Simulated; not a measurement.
**HfSi$_{2}$H$_{7}$ClO$_{3}$: molecular dynamics (part 1 of 2)**

- system: HfSi$_{2}$H$_{7}$ClO$_{3}$
- method: RHF/def2-SVP

It belongs to a series of runs on one base structure; here: dynamics from the start.

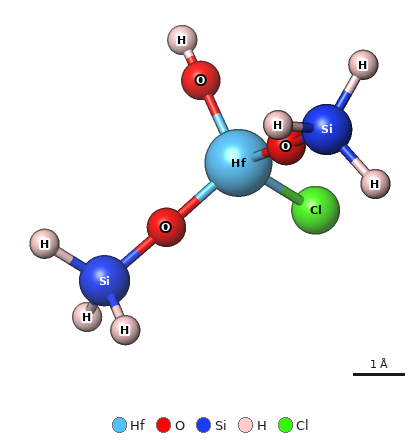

*The starting structure (ball-and-stick view, seen at a tilt). Sticks mark near contacts.*

Bond lengths as drawn: Cl–Hf 2.41 Å, Hf–O 1.92 to 1.95 Å, H–O 0.94 Å, H–Si 1.48 Å and O–Si 1.65 Å.

Input:
```yaml
crystal:
  periodic: [false, false, false]
  atoms:
    - { symbol: Hf, position_ang: [-0.383387, -0.294989, 0.211139] }
    - { symbol: O, position_ang: [-0.764479, 0.127362, 2.076297] }
    - { symbol: Si, position_ang: [-1.056166, 0.484021, 3.658375] }
    - { symbol: H, position_ang: [-2.410429, 0.022007, 4.037087] }
    - { symbol: H, position_ang: [-0.058032, -0.193446, 4.516994] }
    - { symbol: H, position_ang: [-0.965844, 1.945778, 3.870724] }
    - { symbol: O, position_ang: [1.514965, -0.433185, -0.046118] }
    - { symbol: H, position_ang: [2.443031, -0.509865, -0.166824] }
    - { symbol: Cl, position_ang: [-1.294984, 1.434342, -1.19794] }
    - { symbol: O, position_ang: [-1.231778, -1.994733, -0.228597] }
    - { symbol: Si, position_ang: [-1.92425, -3.439519, -0.614346] }
    - { symbol: H, position_ang: [-1.778925, -4.382127, 0.518375] }
    - { symbol: H, position_ang: [-3.363634, -3.248887, -0.898454] }
    - { symbol: H, position_ang: [-1.26459, -4.010961, -1.810312] }
basis:
  gaussian: { orbitals: def2-SVP }
hamiltonian:
  xc: hf
md:
  timestep: 0.25
  n_steps: 100
  ensemble: nvt_nose_hoover
  temperature: 1000.0
  initial_velocities: maxwell_boltzmann
  seed: 458192
  nose_hoover: { tau: 50.0, chain_length: 1 }
```

Run as:
```bash
dft run input.yaml --threads 4 --pin off --max-ram 5120MiB --backend cpu --events-out ev --progress --plain --runs-dir out
```

What the program printed:
```
Engine: dft, x86_64-unknown-linux-gnu
Functional definition: HF
  exchange = exact_x
  correlation = 0
1659 factors; integrals over basis functions are off by at most 6.0e-4 eV
mean field evaluation 1: about -35731.1536 eV, gradient 6.3e1 eV
mean field evaluation 2: about -35731.2380 eV, gradient 6.3e1 eV
mean field evaluation 4: about -35739.0347 eV, gradient 3.6e0 eV
mean field evaluation 8: about -35739.1099 eV, gradient 3.3e-1 eV
mean field -35739.11024542 eV, -1313.3880766801 hartree, gradient 1.0e-5 eV, S^2 0.000000; 0 other end points of the search recorded, 0 dependent functions left out
the calculation of the forces begins
reference -35739.11024542 eV, -1313.3880766801 hartree; 44, 44 occupied and 119, 119 virtual orbitals, 1659 factors
md step     0: t =     0.00 fs  T =  1000.0 K  F+E_penalty+E_count = -35739.11024542 eV  E_kin = 1.551120 eV  conserved = -35737.55912543 eV  (41 SCF iters)
these checks for a lower state are left out or cut short: starts, cluster_reference, orbital_swaps, neighbouring_geometries, increment
1659 factors; integrals over basis functions are off by at most 5.9e-4 eV
mean field evaluation 16: about -35738.9270 eV, gradient 3.8e0 eV
mean field -35739.10535451 eV, -1313.3878969426 hartree, gradient 9.6e-6 eV, S^2 0.000000; 0 other end points of the search recorded, 0 dependent functions left out
the calculation of the forces begins
reference -35739.10535451 eV, -1313.3878969426 hartree; 44, 44 occupied and 119, 119 virtual orbitals, 1659 factors
md step     1: t =     0.25 fs  T =   996.9 K  F+E_penalty+E_count = -35739.10535451 eV  E_kin = 1.546236 eV  conserved = -35737.55911866 eV  (38 SCF iters)
[... from here on the SCF iterations and repeated set-up lines of each step are left out, up to the last step ...]
md step     2: t =     0.50 fs  T =   987.5 K  F+E_penalty+E_count = -35739.09083067 eV  E_kin = 1.531745 eV  conserved = -35737.55908567 eV  (38 SCF iters)
md step     3: t =     0.75 fs  T =   972.3 K  F+E_penalty+E_count = -35739.06722845 eV  E_kin = 1.508203 eV  conserved = -35737.55902717 eV  (38 SCF iters)
md step     4: t =     1.00 fs  T =   951.9 K  F+E_penalty+E_count = -35739.03551451 eV  E_kin = 1.476575 eV  conserved = -35737.55894430 eV  (38 SCF iters)
md step     5: t =     1.25 fs  T =   927.2 K  F+E_penalty+E_count = -35738.99704109 eV  E_kin = 1.438214 eV  conserved = -35737.55883953 eV  (38 SCF iters)
md step     6: t =     1.50 fs  T =   899.2 K  F+E_penalty+E_count = -35738.95349606 eV  E_kin = 1.394802 eV  conserved = -35737.55871791 eV  (38 SCF iters)
md step     7: t =     1.75 fs  T =   869.2 K  F+E_penalty+E_count = -35738.90682473 eV  E_kin = 1.348281 eV  conserved = -35737.55858634 eV  (38 SCF iters)
md step     8: t =     2.00 fs  T =   838.6 K  F+E_penalty+E_count = -35738.85912544 eV  E_kin = 1.300741 eV  conserved = -35737.55845266 eV  (38 SCF iters)
md step     9: t =     2.25 fs  T =   808.6 K  F+E_penalty+E_count = -35738.81252417 eV  E_kin = 1.254303 eV  conserved = -35737.55832549 eV  (38 SCF iters)
md step    10: t =     2.50 fs  T =   780.7 K  F+E_penalty+E_count = -35738.76903588 eV  E_kin = 1.210972 eV  conserved = -35737.55821417 eV  (38 SCF iters)
md step    11: t =     2.75 fs  T =   755.9 K  F+E_penalty+E_count = -35738.73042427 eV  E_kin = 1.172506 eV  conserved = -35737.55812721 eV  (38 SCF iters)
md step    12: t =     3.00 fs  T =   735.1 K  F+E_penalty+E_count = -35738.69807604 eV  E_kin = 1.140285 eV  conserved = -35737.55806951 eV  (38 SCF iters)
md step    13: t =     3.25 fs  T =   719.0 K  F+E_penalty+E_count = -35738.67291070 eV  E_kin = 1.115228 eV  conserved = -35737.55804460 eV  (38 SCF iters)
md step    14: t =     3.50 fs  T =   707.7 K  F+E_penalty+E_count = -35738.65532895 eV  E_kin = 1.097736 eV  conserved = -35737.55805245 eV  (38 SCF iters)
md step    15: t =     3.75 fs  T =   701.2 K  F+E_penalty+E_count = -35738.64521291 eV  E_kin = 1.087694 eV  conserved = -35737.55809010 eV  (38 SCF iters)
md step    16: t =     4.00 fs  T =   699.2 K  F+E_penalty+E_count = -35738.64197319 eV  E_kin = 1.084520 eV  conserved = -35737.55815173 eV  (38 SCF iters)
md step    17: t =     4.25 fs  T =   700.9 K  F+E_penalty+E_count = -35738.64463621 eV  E_kin = 1.087249 eV  conserved = -35737.55823018 eV  (38 SCF iters)
md step    18: t =     4.50 fs  T =   705.7 K  F+E_penalty+E_count = -35738.65195543 eV  E_kin = 1.094642 eV  conserved = -35737.55831720 eV  (38 SCF iters)
md step    19: t =     4.75 fs  T =   712.6 K  F+E_penalty+E_count = -35738.66253321 eV  E_kin = 1.105309 eV  conserved = -35737.55840568 eV  (38 SCF iters)
md step    20: t =     5.00 fs  T =   720.7 K  F+E_penalty+E_count = -35738.67493438 eV  E_kin = 1.117823 eV  conserved = -35737.55848959 eV  (38 SCF iters)
md step    21: t =     5.25 fs  T =   729.0 K  F+E_penalty+E_count = -35738.68778191 eV  E_kin = 1.130810 eV  conserved = -35737.55856394 eV  (43 SCF iters)
md step    22: t =     5.50 fs  T =   736.9 K  F+E_penalty+E_count = -35738.69983042 eV  E_kin = 1.143027 eV  conserved = -35737.55862722 eV  (38 SCF iters)
md step    23: t =     5.75 fs  T =   743.6 K  F+E_penalty+E_count = -35738.71000783 eV  E_kin = 1.153403 eV  conserved = -35737.55867816 eV  (38 SCF iters)
md step    24: t =     6.00 fs  T =   748.5 K  F+E_penalty+E_count = -35738.71743670 eV  E_kin = 1.161060 eV  conserved = -35737.55871636 eV  (38 SCF iters)
md step    25: t =     6.25 fs  T =   751.3 K  F+E_penalty+E_count = -35738.72143735 eV  E_kin = 1.165316 eV  conserved = -35737.55874323 eV  (38 SCF iters)
md step    26: t =     6.50 fs  T =   751.5 K  F+E_penalty+E_count = -35738.72151619 eV  E_kin = 1.165675 eV  conserved = -35737.55876035 eV  (38 SCF iters)
md step    27: t =     6.75 fs  T =   749.0 K  F+E_penalty+E_count = -35738.71734891 eV  E_kin = 1.161811 eV  conserved = -35737.55876865 eV  (38 SCF iters)
md step    28: t =     7.00 fs  T =   743.7 K  F+E_penalty+E_count = -35738.70876382 eV  E_kin = 1.153550 eV  conserved = -35737.55876799 eV  (38 SCF iters)
md step    29: t =     7.25 fs  T =   735.5 K  F+E_penalty+E_count = -35738.69573258 eV  E_kin = 1.140863 eV  conserved = -35737.55876031 eV  (38 SCF iters)
md step    30: t =     7.50 fs  T =   724.5 K  F+E_penalty+E_count = -35738.67835794 eV  E_kin = 1.123851 eV  conserved = -35737.55874439 eV  (38 SCF iters)
md step    31: t =     7.75 fs  T =   710.9 K  F+E_penalty+E_count = -35738.65687870 eV  E_kin = 1.102750 eV  conserved = -35737.55872138 eV  (38 SCF iters)
md step    32: t =     8.00 fs  T =   694.9 K  F+E_penalty+E_count = -35738.63166982 eV  E_kin = 1.077937 eV  conserved = -35737.55868992 eV  (38 SCF iters)
md step    33: t =     8.25 fs  T =   676.9 K  F+E_penalty+E_count = -35738.60325353 eV  E_kin = 1.049933 eV  conserved = -35737.55864963 eV  (38 SCF iters)
md step    34: t =     8.50 fs  T =   657.2 K  F+E_penalty+E_count = -35738.57230516 eV  E_kin = 1.019414 eV  conserved = -35737.55859936 eV  (38 SCF iters)
md step    35: t =     8.75 fs  T =   636.5 K  F+E_penalty+E_count = -35738.53965901 eV  E_kin = 0.987212 eV  conserved = -35737.55853954 eV  (38 SCF iters)
md step    36: t =     9.00 fs  T =   615.2 K  F+E_penalty+E_count = -35738.50630250 eV  E_kin = 0.954313 eV  conserved = -35737.55847105 eV  (38 SCF iters)
md step    37: t =     9.25 fs  T =   594.3 K  F+E_penalty+E_count = -35738.47336012 eV  E_kin = 0.921840 eV  conserved = -35737.55839554 eV  (38 SCF iters)
md step    38: t =     9.50 fs  T =   574.4 K  F+E_penalty+E_count = -35738.44206280 eV  E_kin = 0.891022 eV  conserved = -35737.55831596 eV  (38 SCF iters)
md step    39: t =     9.75 fs  T =   556.5 K  F+E_penalty+E_count = -35738.41370052 eV  E_kin = 0.863144 eV  conserved = -35737.55823616 eV  (38 SCF iters)
md step    40: t =    10.00 fs  T =   541.2 K  F+E_penalty+E_count = -35738.38955978 eV  E_kin = 0.839491 eV  conserved = -35737.55816096 eV  (38 SCF iters)
md step    41: t =    10.25 fs  T =   529.5 K  F+E_penalty+E_count = -35738.37084816 eV  E_kin = 0.821266 eV  conserved = -35737.55809550 eV  (38 SCF iters)
md step    42: t =    10.50 fs  T =   521.9 K  F+E_penalty+E_count = -35738.35861229 eV  E_kin = 0.809513 eV  conserved = -35737.55804505 eV  (38 SCF iters)
md step    43: t =    10.75 fs  T =   519.0 K  F+E_penalty+E_count = -35738.35365586 eV  E_kin = 0.805034 eV  conserved = -35737.55801433 eV  (39 SCF iters)
md step    44: t =    11.00 fs  T =   521.1 K  F+E_penalty+E_count = -35738.35646676 eV  E_kin = 0.808319 eV  conserved = -35737.55800692 eV  (42 SCF iters)
md step    45: t =    11.25 fs  T =   528.3 K  F+E_penalty+E_count = -35738.36716201 eV  E_kin = 0.819487 eV  conserved = -35737.55802486 eV  (38 SCF iters)
md step    46: t =    11.50 fs  T =   540.4 K  F+E_penalty+E_count = -35738.38545731 eV  E_kin = 0.838258 eV  conserved = -35737.55806825 eV  (38 SCF iters)
md step    47: t =    11.75 fs  T =   557.0 K  F+E_penalty+E_count = -35738.41066588 eV  E_kin = 0.863951 eV  conserved = -35737.55813527 eV  (38 SCF iters)
md step    48: t =    12.00 fs  T =   577.3 K  F+E_penalty+E_count = -35738.44172732 eV  E_kin = 0.895516 eV  conserved = -35737.55822227 eV  (38 SCF iters)
md step    49: t =    12.25 fs  T =   600.6 K  F+E_penalty+E_count = -35738.47726296 eV  E_kin = 0.931583 eV  conserved = -35737.55832367 eV  (38 SCF iters)
md step    50: t =    12.50 fs  T =   625.7 K  F+E_penalty+E_count = -35738.51565587 eV  E_kin = 0.970541 eV  conserved = -35737.55843505 eV  (38 SCF iters)
md step    51: t =    12.75 fs  T =   651.6 K  F+E_penalty+E_count = -35738.55513732 eV  E_kin = 1.010632 eV  conserved = -35737.55854962 eV  (38 SCF iters)
md step    52: t =    13.00 fs  T =   677.0 K  F+E_penalty+E_count = -35738.59388522 eV  E_kin = 1.050039 eV  conserved = -35737.55866157 eV  (38 SCF iters)
md step    53: t =    13.25 fs  T =   700.8 K  F+E_penalty+E_count = -35738.63011637 eV  E_kin = 1.086983 eV  conserved = -35737.55876558 eV  (38 SCF iters)
md step    54: t =    13.50 fs  T =   721.9 K  F+E_penalty+E_count = -35738.66217148 eV  E_kin = 1.119806 eV  conserved = -35737.55885743 eV  (38 SCF iters)
md step    55: t =    13.75 fs  T =   739.5 K  F+E_penalty+E_count = -35738.68858696 eV  E_kin = 1.147045 eV  conserved = -35737.55893290 eV  (38 SCF iters)
md step    56: t =    14.00 fs  T =   752.7 K  F+E_penalty+E_count = -35738.70815595 eV  E_kin = 1.167491 eV  conserved = -35737.55898898 eV  (39 SCF iters)
md step    57: t =    14.25 fs  T =   760.9 K  F+E_penalty+E_count = -35738.71997639 eV  E_kin = 1.180237 eV  conserved = -35737.55902432 eV  (39 SCF iters)
md step    58: t =    14.50 fs  T =   763.8 K  F+E_penalty+E_count = -35738.72348460 eV  E_kin = 1.184715 eV  conserved = -35737.55903686 eV  (40 SCF iters)
md step    59: t =    14.75 fs  T =   761.2 K  F+E_penalty+E_count = -35738.71848261 eV  E_kin = 1.180721 eV  conserved = -35737.55902567 eV  (39 SCF iters)
md step    60: t =    15.00 fs  T =   753.3 K  F+E_penalty+E_count = -35738.70515304 eV  E_kin = 1.168430 eV  conserved = -35737.55899050 eV  (39 SCF iters)
md step    61: t =    15.25 fs  T =   740.4 K  F+E_penalty+E_count = -35738.68406391 eV  E_kin = 1.148403 eV  conserved = -35737.55893281 eV  (39 SCF iters)
md step    62: t =    15.50 fs  T =   723.1 K  F+E_penalty+E_count = -35738.65615482 eV  E_kin = 1.121573 eV  conserved = -35737.55885221 eV  (40 SCF iters)
md step    63: t =    15.75 fs  T =   702.2 K  F+E_penalty+E_count = -35738.62271494 eV  E_kin = 1.089220 eV  conserved = -35737.55875277 eV  (39 SCF iters)
md step    64: t =    16.00 fs  T =   678.8 K  F+E_penalty+E_count = -35738.58532852 eV  E_kin = 1.052921 eV  conserved = -35737.55863877 eV  (39 SCF iters)
md step    65: t =    16.25 fs  T =   654.0 K  F+E_penalty+E_count = -35738.54580279 eV  E_kin = 1.014473 eV  conserved = -35737.55851691 eV  (40 SCF iters)
md step    66: t =    16.50 fs  T =   629.1 K  F+E_penalty+E_count = -35738.50606805 eV  E_kin = 0.975797 eV  conserved = -35737.55839480 eV  (42 SCF iters)
md step    67: t =    16.75 fs  T =   605.3 K  F+E_penalty+E_count = -35738.46805857 eV  E_kin = 0.938822 eV  conserved = -35737.55828023 eV  (40 SCF iters)
md step    68: t =    17.00 fs  T =   583.7 K  F+E_penalty+E_count = -35738.43358336 eV  E_kin = 0.905349 eV  conserved = -35737.55818181 eV  (40 SCF iters)
md step    69: t =    17.25 fs  T =   565.4 K  F+E_penalty+E_count = -35738.40419539 eV  E_kin = 0.876928 eV  conserved = -35737.55810688 eV  (40 SCF iters)
md step    70: t =    17.50 fs  T =   551.0 K  F+E_penalty+E_count = -35738.38107820 eV  E_kin = 0.854742 eV  conserved = -35737.55806080 eV  (40 SCF iters)
md step    71: t =    17.75 fs  T =   541.2 K  F+E_penalty+E_count = -35738.36496289 eV  E_kin = 0.839527 eV  conserved = -35737.55804624 eV  (39 SCF iters)
md step    72: t =    18.00 fs  T =   536.1 K  F+E_penalty+E_count = -35738.35608681 eV  E_kin = 0.831527 eV  conserved = -35737.55806260 eV  (39 SCF iters)
md step    73: t =    18.25 fs  T =   535.4 K  F+E_penalty+E_count = -35738.35420000 eV  E_kin = 0.830503 eV  conserved = -35737.55810644 eV  (40 SCF iters)
md step    74: t =    18.50 fs  T =   538.8 K  F+E_penalty+E_count = -35738.35861654 eV  E_kin = 0.835782 eV  conserved = -35737.55817198 eV  (39 SCF iters)
md step    75: t =    18.75 fs  T =   545.6 K  F+E_penalty+E_count = -35738.36830243 eV  E_kin = 0.846345 eV  conserved = -35737.55825202 eV  (39 SCF iters)
md step    76: t =    19.00 fs  T =   555.0 K  F+E_penalty+E_count = -35738.38198587 eV  E_kin = 0.860932 eV  conserved = -35737.55833883 eV  (40 SCF iters)
md step    77: t =    19.25 fs  T =   566.1 K  F+E_penalty+E_count = -35738.39827487 eV  E_kin = 0.878162 eV  conserved = -35737.55842536 eV  (39 SCF iters)
md step    78: t =    19.50 fs  T =   578.1 K  F+E_penalty+E_count = -35738.41576613 eV  E_kin = 0.896642 eV  conserved = -35737.55850552 eV  (39 SCF iters)
md step    79: t =    19.75 fs  T =   589.9 K  F+E_penalty+E_count = -35738.43313726 eV  E_kin = 0.915052 eV  conserved = -35737.55857626 eV  (39 SCF iters)
md step    80: t =    20.00 fs  T =   601.0 K  F+E_penalty+E_count = -35738.44920901 eV  E_kin = 0.932216 eV  conserved = -35737.55863488 eV  (39 SCF iters)
md step    81: t =    20.25 fs  T =   610.6 K  F+E_penalty+E_count = -35738.46298554 eV  E_kin = 0.947136 eV  conserved = -35737.55868069 eV  (40 SCF iters)
md step    82: t =    20.50 fs  T =   618.3 K  F+E_penalty+E_count = -35738.47366863 eV  E_kin = 0.959010 eV  conserved = -35737.55871442 eV  (40 SCF iters)
md step    83: t =    20.75 fs  T =   623.6 K  F+E_penalty+E_count = -35738.48065304 eV  E_kin = 0.967228 eV  conserved = -35737.55873708 eV  (40 SCF iters)
md step    84: t =    21.00 fs  T =   626.2 K  F+E_penalty+E_count = -35738.48351164 eV  E_kin = 0.971356 eV  conserved = -35737.55875024 eV  (40 SCF iters)
md step    85: t =    21.25 fs  T =   626.1 K  F+E_penalty+E_count = -35738.48197543 eV  E_kin = 0.971117 eV  conserved = -35737.55875624 eV  (28 SCF iters)
md step    86: t =    21.50 fs  T =   623.0 K  F+E_penalty+E_count = -35738.47591078 eV  E_kin = 0.966372 eV  conserved = -35737.55875452 eV  (28 SCF iters)
md step    87: t =    21.75 fs  T =   617.0 K  F+E_penalty+E_count = -35738.46530911 eV  E_kin = 0.957106 eV  conserved = -35737.55874576 eV  (27 SCF iters)
md step    88: t =    22.00 fs  T =   608.2 K  F+E_penalty+E_count = -35738.45027848 eV  E_kin = 0.943420 eV  conserved = -35737.55873023 eV  (27 SCF iters)
md step    89: t =    22.25 fs  T =   596.7 K  F+E_penalty+E_count = -35738.43104591 eV  E_kin = 0.925534 eV  conserved = -35737.55870882 eV  (42 SCF iters)
md step    90: t =    22.50 fs  T =   582.7 K  F+E_penalty+E_count = -35738.40796143 eV  E_kin = 0.903795 eV  conserved = -35737.55867878 eV  (27 SCF iters)
```

Time and hardware: a run of the calculation behind this (14 atoms in its input) took 9.7 min (wall time) on 4 threads of Intel Xeon Platinum 8259CL (Skylake/Cascade Lake), with a peak memory of 0.53 GiB. The host was shared with other jobs. The program was a development build.
